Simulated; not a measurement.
# From PBE to G0W0: Si2MoAs4 (MoSi2N4-type monolayer), part 2 of 2

Wanted: the gap of Si2MoAs4 (MoSi2N4-type monolayer) with a many-body correction, and the time that it takes.

PBE, then G0W0 on it, plane waves, PAW. Known limits of the many-body steps: finite bands, screening cutoff and k mesh; no spin-orbit coupling in G0W0; screening cutoff under 40 eV in some runs; crude mesh.

So far. Step 3 (Bands along the symmetry lines): Over mesh and path the gap is 0.593 eV, direct, at k = (0.333, 0.333, 0.000). The program's warnings for this run: xc potential rough in thin density.

In doubt: masses and optical values from hybrid runs of this build are listed as unsure (in some of the runs), which bears on the screening that GW takes from such a start.

### Step 4. One-shot GW

G0W0 replaces the xc potential by a self-energy built once from the orbitals of the start. Levels are corrected in the window of bands that the input names, at points of the mesh.

This step: G0W0 on PBE, plane waves, PAW; PAW set soft_1.

The input, input.yaml:

```yaml
crystal:
  lattice:
    - [3.620359107, 0.0, 0.0]
    - [-1.8101795535, 3.1353229575, 0.0]
    - [0.0, 0.0, 43.0]
  atoms:
    - { symbol: Mo, position: [0.0, 0.0, 0.5] }
    - { symbol: As, position: [0.3333333333, 0.6666666667, 0.5347391276] }
    - { symbol: As, position: [0.3333333333, 0.6666666667, 0.4652608724] }
    - { symbol: Si, position: [0.3333333333, 0.6666666667, 0.5894971082] }
    - { symbol: Si, position: [0.3333333333, 0.6666666667, 0.4105028918] }
    - { symbol: As, position: [0.6666666667, 0.3333333333, 0.615340177] }
    - { symbol: As, position: [0.6666666667, 0.3333333333, 0.384659823] }
  periodic: [true, true, false]
kpoints:
  mp_grid: { grid: [6, 6, 1] }
hamiltonian:
  xc: pbe
  pseudopotentials: { kind: paw, paw: { folder: soft_1 } }
scf:
  occupations: { method: fixed }
  convergence: { dr2_threshold: 1.0e-10 }
gw:
  n_empty_bands: 580
  ecut_chi: 65.0
  qp_bands: [v2, c2]
  qp_kpoints: band_edges
  screening: { model: contour_deformation }
```

Started as:

```bash
> dft run input.yaml --threads 4 --pin off --max-ram 17510MiB --backend cpu --events-out ev --progress --plain --runs-dir out
```

Numbers of over 12 decimals in the logs are rounded to 6 here.

The log of the run:

```text
[...]
Crystal: 7 atoms, lattice volume = 488.093 Å³
Basis set: ecut = 420 eV, 9407 PW (Γ)
Bands: 50, of which v1, the nominal top of the filled ones, is band 41 counted from 1 (40 counted from 0)
Symmetry: 12 space group operations
[...]
k-points: 7 of 36 (time reversal used)
[...]
SCF iter   1: F=—  HF=-25654.138599 eV  |F-HF|=—  |Δ(HF+E_count)|=         —  Δρ=2.94e-2  dr2=5.62e0  ethr=3.10e-3  ⟨swp⟩=7.0  Hψ=1457  notcnv=0  defer=40
[...]
SCF iter  12: F=-25652.940958 eV  HF=-25652.940958 eV  |F-HF|=1.20e-10  |Δ(HF+E_count)|=   1.36e-9  Δρ=1.30e-7  dr2=7.43e-11  ethr=1.00e-12  ⟨swp⟩=20.1  Hψ=2478  notcnv=0
SCF 1 converged in 12 iterations: F = -25652.940958 eV  dr2 = 7.43e-11
[...]
G₀W₀ screening: q 1/7
[... further progress lines ...]
SCF converged after 12 iterations
Free energy (F): -25652.940958 eV
[...]
Internal energy: -25652.940958 eV  (E = F + TS)
E sigma→0 (E₀):  -25652.940958 eV
Fermi energy:    -4.836442 eV
[...]
--- Band table (eV; the first three rows and the last of 7) ---
  k-point 0: bands = [... 37 lower, -5.5585, -5.5172, -5.5172, -5.0329, -2.4872, -2.4834, -2.1937, -2.1937, ... 5 higher]
  k-point 1: bands = [... 37 lower, -6.1567, -6.0411, -5.7799, -5.2155, -2.9712, -2.9074, -2.1741, -2.0193, ... 5 higher]
  k-point 2: bands = [... 37 lower, -6.7217, -6.0986, -6.0353, -5.6595, -3.4612, -3.2896, -3.2274, -3.0024, ... 5 higher]
  k-point 6: bands = [... 37 lower, -6.6911, -6.6867, -6.5750, -4.8364, -4.2431, -3.8261, -2.8984, -2.4816, ... 5 higher]
  ° read free of the cell's end (the report's vacuum.weakly_bound_levels)
--- G₀W₀: contour deformation, 7 samples at zero and on the imaginary axis and 2 off it, 36 q-points, 580 empty bands' worth ---
  eigenvalues of the whole cell's RPA ε∞ on this k-mesh (on a slab, of 1 + 4πα/V) = 1.2720, 7.5271, 7.5271; static W/v taken at q = 0 is 0.288809
  bands read: the sum over 621 bands ends inside a degenerate multiplet in 1 slot, whose members it reads at an even weight; the widest, k=0: bands 621 to 622 (counted from 1) at 1/2 each
  gw.qp_kpoints: band_edges: 6 of 7 stored k-points solved, in 2 passes; an edge of the gap read off the rows below is read off those points alone
    valence top: of the k-points left out ik 4 came nearest to being solved in a further pass, in band 41 (counted from 1, as in the quasiparticle table): it holds the edge there only if its correction is more favourable than any solved in that band by at least 0.732 eV; those differ by 0.270 eV
    conduction bottom: of the k-points left out ik 4 came nearest to being solved in a further pass, in band 42 (counted from 1, as in the quasiparticle table): it holds the edge there only if its correction is more favourable than any solved in that band by at least 0.606 eV; those differ by 0.461 eV
  `?` marks the rows in doubt; gw_qp.tsv's column doubts and the gw_qp event give each row's grounds
    ik  band        ε_KS         Σx   Σc(E_QP)       V_xc       Z   E_QP_lin       E_QP  E_QP is
     0    40     -5.5172   -16.6074     1.2633   -15.1571  0.7074    -5.7078    -5.7041  root
     0    41     -5.0329   -17.3822     0.9121   -16.5315  0.6828    -4.9717    -4.9714  root
     0    42     -2.4872   -10.0284    -3.8249   -14.6213  0.7127    -1.9154    -1.7193  root ?
     0    43     -2.4834    -9.7524    -4.1032   -14.3477  0.7150    -1.9229    -1.9913  root ?
     1    40     -5.7799   -15.8120     1.4277   -14.1902  0.7111    -5.9776    -5.9739  root
     1    41     -5.2155   -17.9037     1.0064   -16.9878  0.6766    -5.1257    -5.1249  root
     1    42     -2.9712    -9.9964    -3.7618   -14.0647  0.6960    -2.6506    -2.6647  root
     1    43     -2.9074   -10.4595    -3.8449   -14.6843  0.7034    -2.5029    -2.5276  root
     2    40     -6.0353   -18.2869     1.5511   -16.7843  0.6684    -5.9872    -5.9868  root
     2    41     -5.6595   -17.4298     1.0642   -16.4388  0.6665    -5.5869    -5.5863  root
     2    42     -3.4612   -12.1063    -3.6950   -16.1727  0.6868    -3.0658    -3.0899  root
     2    43     -3.2896    -8.8067    -3.7473   -12.8654  0.7141    -2.9641    -2.9782  root
     3    40     -5.6771   -16.9961     1.0333   -15.9862  0.6724    -5.6538    -5.6537  root
     3    41     -5.4877   -17.4163     1.3217   -16.0761  0.6929    -5.5062    -5.5062  root
     3    42     -3.5272   -14.6688    -3.9150   -19.0648  0.6701    -2.9851    -3.0460  root ?
     3    43     -3.4771   -12.3230    -3.8818   -16.6428  0.6820    -2.9967    -3.0392  root ?
     5    40     -6.1932   -15.6105     1.6459   -13.7182  0.6966    -6.4471    -6.4396  root
     5    41     -5.3345   -18.3906     0.7260   -17.8466  0.6718    -5.1552    -5.1526  root
     5    42     -3.8853   -14.1642    -3.4419   -18.0587  0.6793    -3.3876    -3.4328  root ?
     5    43     -3.4055   -14.2583    -4.1111   -18.8554  0.6651    -2.8596    -2.9195  root ?
     6    40     -6.5750   -15.2506     1.7276   -13.2132  0.6859    -6.8986    -6.8848  root
     6    41     -4.8364   -18.6817     0.1618   -18.7711  0.6774    -4.5892    -4.5852  root
     6    42     -4.2431   -15.6855    -2.9763   -19.3420  0.6690    -3.6916    -3.5628  root ?
     6    43     -3.8261   -12.7345    -3.7322   -16.9189  0.6899    -3.3295    -3.3739  root ?
```

Run time: 18 min. Hardware: 4 threads of Arm Neoverse V1, shared host; peak memory 7.8 GiB; 69 min of CPU time.

Numbers from this step:

```yaml
bands_summed: 621
plane_waves_in_the_screening_matrix: 615
q_points_in_the_mesh: 36
g0w0_gap_over_the_corrected_points: 1.022 eV
k_of_the_valence_top: 0.3333, 0.3333, 0
k_of_the_conduction_bottom: 0.3333, 0.3333, 0
starting_gap_on_the_mesh: 0.5934 eV
z_at_the_valence_top: 0.6774
z_at_the_conduction_bottom: 0.6690
least_direct_g0w0_gap_over_the_corrected_points: 1.022 eV
```

Over 6 of 7 irreducible mesh points the G0W0 gap is 1.022 eV, direct, at k = (0.333, 0.333, 0.000). The PBE gap of this run on the mesh is 0.593 eV. The two states that bound the G0W0 gap lie that far apart at the start, so the correction of the gap is 1.022 − 0.593 = +0.429 eV. The program marks 8 of the 24 corrected levels as in doubt (energies apart, Σc rises), among them the conduction bottom.

Labels follow the order of the start: v1 is the top filled band, c1 the lowest empty one; levels that stay degenerate share a row, the window can cut a multiplet, doubted levels are not marked in this list, bands outside the window were not corrected, and the list may be a part of the corrected levels. Levels before and after the correction, in eV, zero at the valence-band top of each column:

|  | conduction bottom | valence top |
| --- | --- | --- |
| Kohn-Sham | 0.59 | 0.00 |
| G0W0 | 1.02 | 0.00 |

|  | level | occupation | energy (eV) |
| --- | --- | --- | --- |
| Kohn-Sham | (0.333 0.333 0) v2 | 2 | -1.739 |
| Kohn-Sham | (0.333 0.333 0) v1 | 2 | 0.000 |
| Kohn-Sham | (0.333 0.333 0) c1 | 0 | 0.593 |
| Kohn-Sham | (0.333 0.333 0) c2 | 0 | 1.010 |
| G0W0 | (0.333 0.333 0) v2 | 2 | -2.300 |
| G0W0 | (0.333 0.333 0) v1 | 2 | 0.000 |
| G0W0 | (0.333 0.333 0) c1 | 0 | 1.022 |
| G0W0 | (0.333 0.333 0) c2 | 0 | 1.211 |

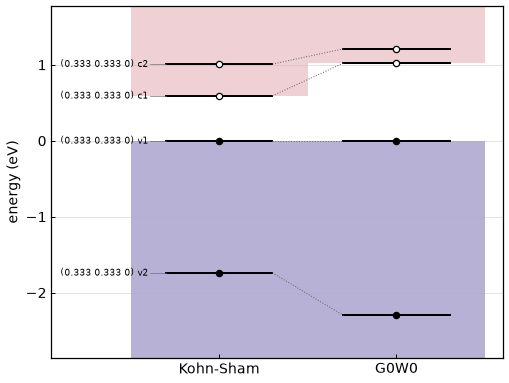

Levels before and after the correction. Shaded: valence and conduction bands. Filled marks are occupied levels, open marks empty ones.

The parts of the quasiparticle energy for the two states that bound the G0W0 gap, in eV on the run's own scale (QP = start + Σx + Σc − Vxc, with Σc at the quasiparticle energy):

| edge | k | band | start | Σx | Σc | Vxc | Z | QP |
| --- | --- | --- | --- | --- | --- | --- | --- | --- |
| valence top | (0.333, 0.333, 0.000) | 41 | −4.836 | −18.682 | 0.162 | −18.771 | 0.677 | −4.585 |
| conduction bottom | (0.333, 0.333, 0.000) | 42 | −4.243 | −15.685 | −2.976 | −19.342 | 0.669 | −3.563 |

### Step 5. Spin-orbit coupling

This run has two-component orbitals with spin-orbit coupling.

This step: DFT, PBE with spin-orbit coupling, plane waves, PAW; PAW set soft_1.

Changes to input.yaml since step 4:

```diff
@@ -15,14 +15,22 @@
 kpoints:
-  mp_grid: { grid: [6, 6, 1] }
+  mp_grid: { grid: [9, 9, 1] }
+  band_path:
+    path:
+      - [0, 0, 0]
+      - [0.5, 0, 0]
+      - [0.3333333333333, 0.3333333333333, 0]
+      - [0, 0, 0]
+    npoints: 10
 hamiltonian:
   xc: pbe
-  pseudopotentials: { kind: paw, paw: { folder: soft_1 } }
+  pseudopotentials: { kind: paw_fr, paw: { folder: soft_1 } }
 scf:
-  occupations: { method: fixed }
-  convergence: { dr2_threshold: 1.0e-10 }
-gw:
-  n_empty_bands: 580
-  ecut_chi: 65.0
-  qp_bands: [v2, c2]
-  qp_kpoints: band_edges
-  screening: { model: contour_deformation }
+  occupations: { method: fermi_dirac, width: 0.02 }
+  n_extra_bands: 12
+magnetization:
+  noncollinear: true
+  spin_orbit: true
+output:
+  eigenvalues: true
+  forces: true
+  stress: true
```

The log of the run:

```text
[...]
non-collinear run that drives no moment, with spin-orbit: no starting moment large enough to seed its density (crystal.atoms[].spin), no starting occupations that ask for one, no magnetisation constraint and no magnetic field, so the semilocal B_xc is pinned to zero
Crystal: 7 atoms, lattice volume = 488.093 Å³
Basis set: ecut = 420 eV, 9407 PW (Γ), exchange–correlation on 50×50×576 points (8 copies of the dense FFT grid, shifted against one another)
Bands: 94, of which v1, the nominal top of the filled ones, is band 82 counted from 1 (81 counted from 0)
Symmetry: 12 space group operations + 12 with time reversal
[...]
k-points: 12 of 81 (time reversal used)
Projection manifold: j_resolved (fully-relativistic pseudo-atomic orbitals)
[...]
SCF iter   1: F=—  HF=-25655.848157 eV  |F-HF|=—  |Δ(HF+E_count)|=         —  Δρ=2.95e-2  dr2=5.66e0  dr2_m=0.00e0 (ungated)  ethr=3.10e-3  |M|=0.00e0 ∫|m|=0.00e0 μB  |m|>n=0.0e0 m-floor=0.0e0 τ_xc=0.0e0  β_m=0.30  ⟨swp⟩=11.3  Hψ=6933  notcnv=0
[...]
spin=Noncollinear: Resta preconditioning applied to the charge; magnetization (m_x, m_y, m_z) channels mix plain (no charge-response kernel on spin).
SCF iter   2: F=—  HF=-25654.936000 eV  |F-HF|=—  |Δ(HF+E_count)|=   9.12e-1  Δρ=1.48e-2  dr2=1.69e0  dr2_m=0.00e0 (ungated)  ethr=3.10e-3  |M|=0.00e0 ∫|m|=0.00e0 μB  |m|>n=0.0e0 m-floor=0.0e0 τ_xc=0.0e0  β_m=0.34  ⟨swp⟩=3.9  Hψ=2688  notcnv=0  defer=64
[...]
site 2: m = (+0.0000, +0.0000, +0.0000) μB, |m| = 0.0000 μB  (R = 0.97 Å)
  site 3: m = (+0.0000, +0.0000, +0.0000) μB, |m| = 0.0000 μB  (R = 0.97 Å)
  site 4: m = (+0.0000, +0.0000, +0.0000) μB, |m| = 0.0000 μB  (R = 0.97 Å)
  site 5: m = (+0.0000, +0.0000, +0.0000) μB, |m| = 0.0000 μB  (R = 0.98 Å)
  site 6: m = (+0.0000, +0.0000, +0.0000) μB, |m| = 0.0000 μB  (R = 0.98 Å)
Free energy (F): -25654.647246 eV
[...]
Internal energy: -25654.647245 eV  (E = F + TS)
E sigma→0 (E₀):  -25654.647246 eV
Entropy (-TS):   -0.000000 eV (-0.000 meV/atom)
Fermi energy:    -4.505481 eV
[...]
--- Forces (eV/Å), atoms counted from 1 ---
  atom   1  Mo     0.00000000    -0.00000000     0.00000000
  atom   2  As    -0.00000000    -0.00000000    -0.00303173
  atom   3  As    -0.00000000    -0.00000000     0.00303173
  atom   4  Si     0.00000000    -0.00000000    -0.01279856
  atom   5  Si    -0.00000000    -0.00000000     0.01279856
  atom   6  As     0.00000000     0.00000000     0.01549034
  atom   7  As     0.00000000     0.00000000    -0.01549034
  max |Σ_I F_I| component: 6.80e-17 eV/Å
--- 2D stress c σ (N/m, compression-positive) ---
       -0.136223       0.000000       0.000000
        0.000000      -0.136223       0.000000
        0.000000       0.000000       0.000000
  P = ½ c Tr σ = -0.1362 N/m
--- Band table (eV; the first three rows and the last of 12) ---
  k-point 0: bands = [... 78 lower, -5.4396, -5.4396, -5.0172, -5.0172, -2.4940, -2.4940, -2.4886, -2.4886, ... 8 higher]
  k-point 1: bands = [... 78 lower, -5.6995, -5.6995, -5.0727, -5.0727, -2.6821, -2.6821, -2.6592, -2.6592, ... 8 higher]
  k-point 2: bands = [... 78 lower, -5.9096, -5.9096, -5.4008, -5.4008, -3.1843, -3.1843, -3.0330, -3.0330, ... 8 higher]
  k-point 11: bands = [... 78 lower, -6.5842, -6.5782, -4.9324, -4.7511, -4.2525, -4.2363, -3.8891, -3.7748, ... 8 higher]
[key lines of the parts left out:]
SCF converged after 10 iterations
Magnetization: |M| = 0.0000 μB,  M = (+0.0000, +0.0000, +0.0000) μB
```

Elapsed: 3.1 min, on 4 threads; peak memory 3.7 GiB.

This step gave:

```yaml
filled_bands: 82
gap: 0.4985 eV
valence_top_at: K
conduction_bottom_at: K
least_direct_gap: 0.4985 eV
cell_height: 43 Å
thickness_between_outer_atoms: 9.919 Å
ionisation_potential_top_face: 4.751 eV
electron_affinity_top_face: 4.252 eV
```

Over mesh and path the gap is 0.499 eV, direct, at k = (0.333, 0.333, 0.000). PBE+SOC against PBE: 0.499 − 0.593 = −0.094 eV. The runs also differ in mesh (6×6×1 and 9×9×1), so how much of this comes from spin-orbit coupling alone is not known.

### Step 6. Side by side

Each gap is the least one over the points named; times are wall times on shared hosts, not benchmarks. A G0W0 time includes the run's own self-consistent start. Rows marked * are further runs, not shown as steps, whose inputs differ from the G0W0 step on the same start in the columns given; solver thresholds can differ too. Rows marked ? have an edge level that the program doubts.

| level | mesh | files, cutoff | bands summed, screening | points | gap (eV) | valence top | conduction bottom | least direct gap (eV) | time |
| --- | --- | --- | --- | --- | --- | --- | --- | --- | --- |
| PBE | 6×6×1 | soft_1 PAW, 420 eV | - | mesh and path | 0.593 | (0.333, 0.333, 0.000) | (0.333, 0.333, 0.000) | 0.593 | 17 s |
| PBE+SOC | 9×9×1 | soft_1 PAW, 420 eV | - | mesh and path | 0.499 | (0.333, 0.333, 0.000) | (0.333, 0.333, 0.000) | 0.499 | 3.1 min |
| G0W0@PBE* | 6×6×1 | soft_1 PAW, 420 eV | 136, 19.5 eV | 5 of 7 irreducible mesh points | 0.919 | (0.333, 0.333, 0.000) | (0.333, 0.333, 0.000) | 0.919 | 73 s |
| G0W0@PBE* | 6×6×1 | soft_1 PAW, 420 eV | 310, 39 eV | 6 of 7 irreducible mesh points | 0.955 | (0.333, 0.333, 0.000) | (0.333, 0.333, 0.000) | 0.955 | 3.8 min |
| G0W0@PBE? | 6×6×1 | soft_1 PAW, 420 eV | 621, 65 eV | 6 of 7 irreducible mesh points | 1.022 | (0.333, 0.333, 0.000) | (0.333, 0.333, 0.000) | 1.022 | 18 min |
| G0W0@PBE* | 9×9×1 | soft_1 PAW, 420 eV | 310, 39 eV | 11 of 12 irreducible mesh points | 0.940 | (0.333, 0.333, 0.000) | (0.333, 0.333, 0.000) | 0.940 | 13 min |
| G0W0@PBE*? | 3×3×1 | soft_1 PAW, 420 eV | 310, 39 eV | all 3 irreducible mesh points | 0.528 | (0.333, 0.333, 0.000) | (0.333, 0.333, 0.000) | 0.528 | 54 s |

### Step 7. What came out

```
PBE gap over mesh and path                       : 0.593 eV, direct, at k = (0.333, 0.333, 0.000)
G0W0@PBE gap over 6 of 7 irreducible mesh points : 1.022 eV, direct, at k = (0.333, 0.333, 0.000)
PBE+SOC gap over mesh and path                   : 0.499 eV
GW settings                                      : 6×6×1 mesh, 580 empty bands, screening to 65 eV, PAW set soft_1 files
known limits                                     : finite bands, screening cutoff and k mesh; no spin-orbit coupling in G0W0; screening cutoff under 40 eV in some runs; crude mesh
```

Over 6 of 7 irreducible mesh points the G0W0 gap is 1.022 eV, direct, at k = (0.333, 0.333, 0.000). The PBE gap of this run on the mesh is 0.593 eV. The two states that bound the G0W0 gap lie that far apart at the start, so the correction of the gap is 1.022 − 0.593 = +0.429 eV. The valence state moves by −4.585 − (−4.836) = +0.251 eV and the conduction state by −3.563 − (−4.243) = +0.680 eV, on the run's own scale; with 136 bands the edge states move by +0.991 and +1.316 eV, so the split between the edges depends on the bands and cutoff. Both edges that PBE shows over mesh and path lie at k points where levels were corrected. Levels at other points were not corrected, so a lower G0W0 gap elsewhere in the zone is not ruled out. From 136 bands and 19.5 eV to 621 bands and 65 eV the gap moves by 1.022 − 0.919 = +0.103 eV (rung by rung 0.919, 0.955, 1.022 eV); bands and screening cutoff rise together, so their parts are not told apart. An edge row is in doubt in the run with 621 bands, so no limit is drawn and it is not known. With the 9×9×1 mesh in place of the 6×6×1 mesh and all else as in the G0W0@PBE row with 310 bands, the gap differs by 0.940 − 0.955 = −0.015 eV, and that of the start by 0.598 − 0.593 = +0.005 eV. With the 3×3×1 mesh in place of the 6×6×1 mesh and all else as in the G0W0@PBE row with 310 bands, the gap differs by 0.528 − 0.955 = −0.427 eV, and that of the start by 0.542 − 0.593 = −0.051 eV. The program doubts an edge level of G0W0@PBE with 310 bands (3×3×1, soft_1 PAW). G0W0 on other starts in this series, not shown as steps and not all at these settings: 1.185 eV on HSE06 (6×6×1, soft_1 PAW, 310 bands, 39 eV). The program doubts an edge level of G0W0@HSE06 with 310 bands (6×6×1, soft_1 PAW). PBE+SOC against PBE: 0.499 − 0.593 = −0.094 eV. The runs also differ in mesh (6×6×1 and 9×9×1), so how much of this comes from spin-orbit coupling alone is not known. What spin-orbit coupling does to the G0W0 levels was not computed, so no sum with the G0W0 gap is formed. For the G0W0 step: the program marks 8 of the 24 corrected levels as in doubt (energies apart, Σc rises), among them the conduction bottom. The G0W0 runs are scalar-relativistic. G0W0 is shown with one set of atomic data (soft_1 PAW), so the error from the files is not known here. A screening cutoff under 40 eV is crude: G0W0@PBE with 136 bands at 19.5 eV and G0W0@PBE with 310 bands at 39 eV. The 3×3×1 mesh is crude for this cell: the images of its supercell lie only 11 Å apart.

[Paths, hosts, dates, memory and timing lines, banners, echoed tables and standing remarks are left out of the program output.]

[Logs are printed without paths, hosts, clocks, repeated set-up lines and the standing remarks that a program may print on its own settings, such as how far it seeks lower states.]

[Runs of the session that timed out or met a known fault of the program may be left out.]

[Cells called generated may have been cut or substituted from an entry of the Crystallography Open Database or the Materials Project.]

[Hosts, paths, dates, database ids (printed as entryN), source tags and the programs' standing remarks are cut or masked in the printed files.]
